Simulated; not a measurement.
**Geometry relaxation, with input and output: Sr**

Sr (P6₃/mmc, 2 atoms in the cell), computed with DFT, PBEsol, PAW with the program's default frozen-core files, scalar-relativistic, no spin polarisation.

Its volume is 0.85 times that of the source entry. It belongs to a series of runs on one base structure; here: shape and atoms relaxed at 0.85 of the volume.

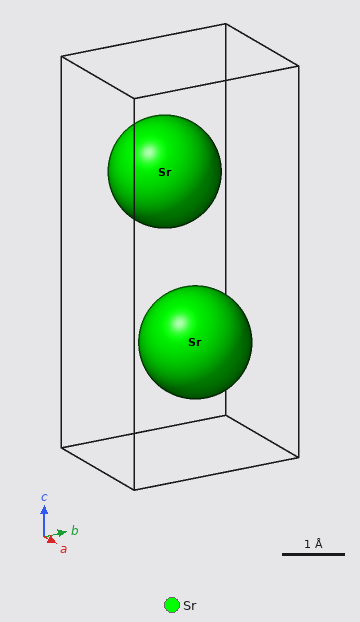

*The starting structure (spheres-only view of the cell of the calculation, seen slightly off an axis). An atom can appear more than once, as a periodic image.*

Input:
```yaml
crystal:
  lattice:
    - [3.9741189966, 0.0, 0.0]
    - [-1.9870594983, 3.4416880087, 0.0]
    - [0.0, 0.0, 6.5135536879]
  atoms:
    - { symbol: Sr, position: [0.3333333333, 0.6666666667, 0.25] }
    - { symbol: Sr, position: [0.6666666667, 0.3333333333, 0.75] }
kpoints:
  mp_grid: { grid: [12, 12, 6] }
scf:
  occupations: { method: fermi_dirac, width: 0.1 }
hamiltonian:
  xc: pbesol
  pseudopotentials: { kind: paw }
output:
  forces: true
  stress: true
relax:
  f_tol: 0.005
  max_steps: 30
  cell: { stress_tol: 0.08, fix: [volume] }
```

Launched with:
```bash
dft run input.yaml --threads 1 --pin off --max-ram 2048MiB --backend cpu --events-out ev --progress --plain --runs-dir out
```

What the program printed:
```
Engine: dft, aarch64-unknown-linux-gnu
Pseudopotentials: kind: paw
Pseudopotential: Sr, paw, valence charge 10, recommended cutoff 420 eV (normal), Sr.paw
Functional definition: PBEsol
  exchange = pbesol_x
  correlation = pbesol_c
Crystal: 2 atoms, lattice volume = 89.090 Å³
Basis set: ecut = 420 eV, 1761 PW (Γ), exchange–correlation on 54×54×90 points (8 copies of the dense FFT grid, shifted against one another)
Bands: 14, of which v1, the nominal top of the filled ones, is band 10 counted from 1 (9 counted from 0)
Symmetry: 24 space group operations
Space group: P63/mmc (ITA 194), of the structure as read, at distance tolerance 4.5e-5 Å
k-points: 76 of 864
Non-local potential: Sr, projectors of the file, l = 0: 3, l = 1: 2, l = 2: 2
PAW form: soft (Blöchl's): semilocal exchange-correlation on the pseudo side does not see the compensation charge
PAW frozen core: Sr, regenerated for the run's functional, and the local potential with it (the file was generated under x = pbe(κ = 0.804, μ = 0.2195149727645171), c = pbe(β = 0.06672455060314922))
PAW one-centre angular grid: Sr, 110 points (default); XC on 64 Gauss nodes
Initial density: superposition of atomic densities (neutral atoms: chi_scale 0, normalization atom), corrected by the library's trained network
Initial wavefunctions: pseudopotential atomic-orbital guess
Functional: x = pbesol(κ = 0.804, μ = 0.12345679012345678), c = pbesol(β = 0.046)
SCF iter   1: F=—  HF=-6984.351639 eV  |F-HF|=—  |Δ(HF+E_count)|=         —  Δρ=2.30e-3  dr2=7.51e-3  ethr=1.77e-3  ⟨swp⟩=7.8  Hψ=17279  notcnv=0
automatic band count: the SCF goes on with 18 bands, as 14 were too few: the levels above may hold too much charge
preconditioner: auto → Kerker (q_TF=auto, 2.127 Å⁻¹)  [metal: Δε(μ)=0.014 eV  Ē_g=3.837 eV  σ=0.100 eV  W_gap=0.04  n_scr=22 (ndim 8)  ℏωp=7.9 eV  f_vac=0.000  D(μ)=2.50/eV (n_scr^D=22)]
SCF iter   2: F=—  HF=-6984.352046 eV  |F-HF|=—  |Δ(HF+E_count)|=   4.07e-4  Δρ=1.40e-3  dr2=3.51e-3  ethr=3.76e-5  ⟨swp⟩=2.3  Hψ=2496  notcnv=0
SCF iter   3: F=—  HF=-6984.351292 eV  |F-HF|=—  |Δ(HF+E_count)|=   7.53e-4  Δρ=2.84e-4  dr2=6.95e-5  ethr=1.76e-5  ⟨swp⟩=2.4  Hψ=1656  notcnv=0
SCF iter   4: F=—  HF=-6984.351277 eV  |F-HF|=—  |Δ(HF+E_count)|=   1.52e-5  Δρ=5.92e-5  dr2=2.83e-6  ethr=3.48e-7  ⟨swp⟩=2.1  Hψ=2124  notcnv=0
SCF iter   5: F=—  HF=-6984.351278 eV  |F-HF|=—  |Δ(HF+E_count)|=   4.28e-7  Δρ=1.80e-5  dr2=1.77e-7  ethr=1.41e-8  ⟨swp⟩=2.0  Hψ=2223  notcnv=0
SCF iter   6: F=-6984.351278 eV  HF=-6984.351278 eV  |F-HF|=1.70e-9  |Δ(HF+E_count)|=   1.03e-7  Δρ=2.41e-6  dr2=5.64e-9  ethr=5.00e-10  ⟨swp⟩=4.9  Hψ=4221  notcnv=0
SCF 1 converged in 6 iterations: F = -6984.351278 eV  dr2 = 5.64e-9
  greatest PAW one-centre occupation: 0.988 electrons in one spin orbital (limit 2), on the Sr atom at site 1 (counted from 0), in its partial waves of l = 0
relax step   1: F+E_penalty+E_count = -6984.35127785 eV  Δ(F+E_penalty+E_count) = +0.000e0 eV  max|allowed force component| = 8.789e-17 eV/Å  Δτ_max = 0.0000 Å  P = +2.489 GPa  Ω = 89.090 Å³  fix = [volume]  reactions: volume +2.489 GPa  (6 SCF iters, dr2 threshold 1.00e-7 eV, accepted)
Bands: 18, of which v1, the nominal top of the filled ones, is band 10 counted from 1 (9 counted from 0)
Initial density: handed on by an earlier stage of this run
Initial wavefunctions: those handed on with the density
iter 1 solved again at ethr=1.67e-7 eV; its pass at ethr=3.10e-3 eV (dr2=3.33e-5 eV) is discarded
SCF iter   1: F=—  HF=-6984.351390 eV  |F-HF|=—  |Δ(HF+E_count)|=         —  Δρ=3.45e-5  dr2=1.04e-6  ethr=1.67e-7  ⟨swp⟩=3.1  Hψ=8786  notcnv=0
preconditioner: auto → Kerker (q_TF=auto, 2.127 Å⁻¹)  [metal: Δε(μ)=0.017 eV  Ē_g=3.830 eV  σ=0.100 eV  W_gap=0.04  n_scr=22 (ndim 8)  ℏωp=7.9 eV  f_vac=0.000  D(μ)=2.53/eV (n_scr^D=22)]
SCF iter   2: F=—  HF=-6984.351389 eV  |F-HF|=—  |Δ(HF+E_count)|=   9.97e-7  Δρ=2.32e-5  dr2=5.18e-7  ethr=5.19e-9  ⟨swp⟩=1.0  Hψ=1370  notcnv=0
SCF iter   3: F=-6984.351389 eV  HF=-6984.351389 eV  |F-HF|=1.95e-9  |Δ(HF+E_count)|=   9.41e-8  Δρ=4.88e-6  dr2=1.25e-8  ethr=1.62e-10  ⟨swp⟩=3.9  Hψ=5525  notcnv=0
SCF 2 converged in 3 iterations: F = -6984.351389 eV  dr2 = 1.25e-8
relax step   2: F+E_penalty+E_count = -6984.35138914 eV  Δ(F+E_penalty+E_count) = -1.113e-4 eV  max|allowed force component| = 1.619e-17 eV/Å  Δτ_max = 0.0000 Å  P = +2.486 GPa  Ω = 89.090 Å³  energy of the carried Pulay correction = -6.916e-8 eV  fix = [volume]  reactions: volume +2.486 GPa  (3 SCF iters, dr2 threshold 3.24e-8 eV, accepted)
Initial wavefunctions: pseudopotential atomic-orbital guess (no wavefunctions were taken with the density)
iter 1 solved again at ethr=8.73e-8 eV; its pass at ethr=3.10e-3 eV (dr2=1.75e-5 eV) is discarded
SCF iter   1: F=—  HF=-6984.351389 eV  |F-HF|=—  |Δ(HF+E_count)|=         —  Δρ=4.63e-6  dr2=1.23e-8  ethr=8.73e-8  ⟨swp⟩=4.5  Hψ=13906  notcnv=0
SCF iter   2: F=—  HF=-6984.351390 eV  |F-HF|=—  |Δ(HF+E_count)|=   3.19e-7  Δρ=2.73e-6  dr2=4.86e-9  ethr=6.17e-11  ⟨swp⟩=2.7  Hψ=2433  notcnv=0
SCF iter   3: F=—  HF=-6984.351390 eV  |F-HF|=—  |Δ(HF+E_count)|=  1.42e-10  Δρ=4.28e-7  dr2=9.53e-11  ethr=2.43e-11  ⟨swp⟩=1.1  Hψ=1391  notcnv=0
SCF iter   4: F=-6984.351390 eV  HF=-6984.351390 eV  |F-HF|=1.82e-12  |Δ(HF+E_count)|=  1.27e-11  Δρ=2.05e-7  dr2=2.19e-11  ethr=1.00e-12  ⟨swp⟩=5.0  Hψ=4270  notcnv=0
SCF 3 converged in 4 iterations: F = -6984.351390 eV  dr2 = 2.19e-11
relax step   3: F+E_penalty+E_count = -6984.35138968 eV  Δ(F+E_penalty+E_count) = -5.350e-7 eV  max|allowed force component| = 1.156e-17 eV/Å  Δτ_max = 0.0000 Å  P = +2.486 GPa  Ω = 89.090 Å³  fix = [volume]  reactions: volume +2.486 GPa  stress off target by 6.18e-2 GPa on what of the cell is left free  SCF on the basis re-selected at this cell (its energy is not comparable with the rows above)  (4 SCF iters)
```

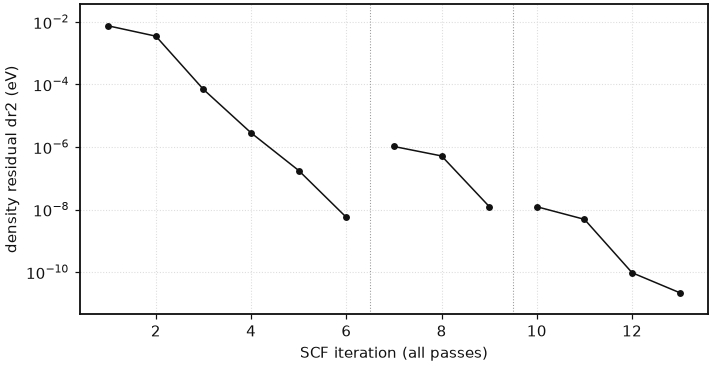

*Convergence of the self-consistent field: density residual dr2 against the SCF iteration. The dotted lines part the SCF passes of the relaxation: geometry steps, rejected trials and re-solves on a re-selected basis.*

The passes take 6, 3 and 4 iterations.

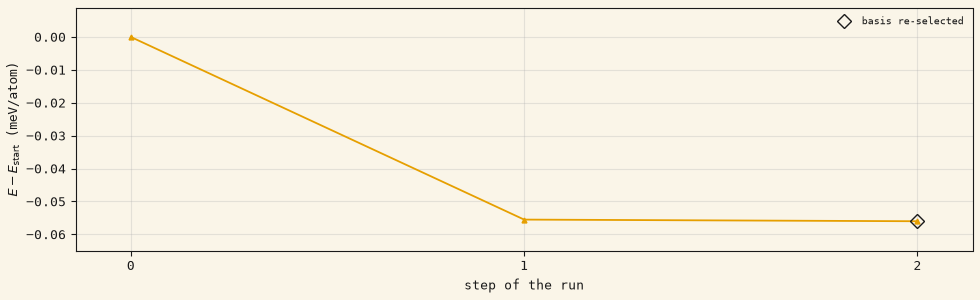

*Progress of the relaxation, step by step (the first geometry is step 0 here and step 1 in the log).*

No atom moves by more than 0.005 Å relative to the cell. The space group stays P6_3/mmc (No. 194). The energy falls by 0.1 meV per atom in 1 geometry step. All forces vanish by symmetry, so only the cell relaxes. Pressure: 2.49 GPa at the start and 2.49 GPa at the end. A last SCF at the same geometry on a re-selected plane-wave basis shifts the energy by next to nothing (0.0 meV per atom). (Atoms are counted from 1 in the order of the input.)

```
basis re-selected at this cell: Δ(F+E_penalty+E_count) = -5.350e-7 eV, ΔP = +0.000 GPa vs the last step (what re-selecting the basis moved, of the pressure what is left beyond the Pulay correction that the steps carried, after the strain that the cell walked since its last selection, with what the two solves' SCF thresholds leave and, on support functions, any second-order correction that the steps lacked; it is no measure of the basis error at this ecutwfc). This SCF's stress stands 6.18e-2 GPa from its target on what of the cell is left free (relax.cell.stress_tol is 8.00e-2 GPa) and its largest allowed force component is 1.16e-17 eV/Å (relax.f_tol is 5.00e-3 eV/Å): within both
SCF converged after 4 iterations
Free energy (F): -6984.351390 eV
Harris-Foulkes:  -6984.351390 eV  (|F-HF|=1.82e-12)
Internal energy: -6984.266366 eV  (E = F + TS)
E sigma→0 (E₀):  -6984.308878 eV
Entropy (-TS):   -0.085024 eV (-42.512 meV/atom)
Fermi energy:    6.535910 eV
--- Per-component energies (eV) ---
  E_band       = -235.451240
  E_kinetic    = 486.788686
  E_local      = -1425.984871  (includes V_loc(G=0)·N_el)
  E_nonlocal   = 408.818979
  E_hartree    = 348.937943
  E_xc         = -340.693010
  E_vxc        = -319.571313  (∫ρ·V_xc dr)
  E_paw        = -5289.199993  (= ΣΔE_a)
  E_vpaw       = -83.378700  (= ΣTr[D̂ρ^β])
  E_aug_tail   = -0.000003  (compensation charges beyond the density's cutoff)
  E_ewald      = -1173.202793
  E_core_change = 0.268695  (= ΣΔE_core)
  E_smearing   = -0.085024  (= −TS)
  E_closure    = 0.000000  (closes the sum)
  Σ components = -6984.351390   (vs F -6984.351390, Δ=0.00e0)
--- Forces (eV/Å), atoms counted from 1 ---
  atom   1  Sr    -0.00000000     0.00000000    -0.00000000
  atom   2  Sr    -0.00000000    -0.00000000     0.00000000
  max |Σ_I F_I| component: 1.85e-17 eV/Å
--- Stress (GPa, compression-positive) ---
        2.455536      -0.000000       0.000000
       -0.000000       2.455536       0.000000
        0.000000       0.000000       2.548209
  P = ⅓ Tr σ = 2.4864 GPa (24.864 kbar)
--- Relaxed structure (2 steps of the walk, 2 accepted, 1 SCFs on fresh bases) ---
  F+E_penalty+E_count = -6984.35138968 eV   max|allowed force component| = 1.156e-17 eV/Å   (the final SCF, on the basis selected at the relaxed cell)
  cell:  # Å, volume = 89.0903 Å³
    - [3.971099236032721, 0.0, -1.1424748258907301e-34]
    - [-1.9855496180163605, 3.439072819353313, 4.842753123966101e-20]
    - [-1.8725083778063465e-34, 9.165134198794256e-20, 6.523463715313873]
  atoms:
    - { symbol: Sr, position: [0.3333333333333332, 0.6666666666666664, 0.25] }
    - { symbol: Sr, position: [0.6666666666666666, 0.3333333333333332, 0.75] }
```

Trajectory as extended XYZ (Å, eV, eV/Å), 3 frames, from step=1 to step=3:
```
2
Lattice="3.9741 0.0000 0.0000 -1.9871 3.4417 0.0000 0.0000 0.0000 6.5136" Properties=species:S:1:pos:R:3:forces:R:3 step=1 energy=-6984.35128 pressure_GPa=2.49
Sr    0.0000    2.2945    1.6284    0.0000   0.0000   0.0000
Sr    1.9871    1.1472    4.8852    0.0000   0.0000   0.0000
2
Lattice="3.9711 0.0000 0.0000 -1.9855 3.4391 0.0000 0.0000 0.0000 6.5235" Properties=species:S:1:pos:R:3:forces:R:3 step=2 energy=-6984.35139 pressure_GPa=2.49
Sr    0.0000    2.2927    1.6309    0.0000   0.0000   0.0000
Sr    1.9855    1.1464    4.8926    0.0000   0.0000   0.0000
2
Lattice="3.9711 0.0000 0.0000 -1.9855 3.4391 0.0000 0.0000 0.0000 6.5235" Properties=species:S:1:pos:R:3:forces:R:3 step=3 energy=-6984.35139 pressure_GPa=2.49
Sr    0.0000    2.2927    1.6309    0.0000   0.0000   0.0000
Sr    1.9855    1.1464    4.8926    0.0000   0.0000   0.0000
```

Key numbers:

```json
{"quantity": "outcome", "value": "converged"}
{"quantity": "space group (tolerance 0.01 Å)", "value": "P6₃/mmc (194)"}
{"quantity": "electrons treated", "value": "20"}
{"quantity": "free energy", "value": "−6984.3514 eV"}
{"quantity": "Fermi energy", "value": "6.536 eV"}
{"quantity": "pressure", "value": "2.49 GPa"}
{"quantity": "final volume", "value": "89.09 Å³"}
{"quantity": "largest force (length of the vector) at the end", "value": "under 0.001 eV/Å"}
{"quantity": "final cell", "value": "a = 3.971 Å, b = 3.971 Å, c = 6.523 Å, α = 90.00°, β = 90.00°, γ = 120.00°"}
{"quantity": "hardware", "value": "1 thread of Arm Neoverse V1, 112 GiB of memory available, shared host"}
{"quantity": "wall time", "value": "17 s"}
{"quantity": "peak memory", "value": "0.39 GiB"}
```
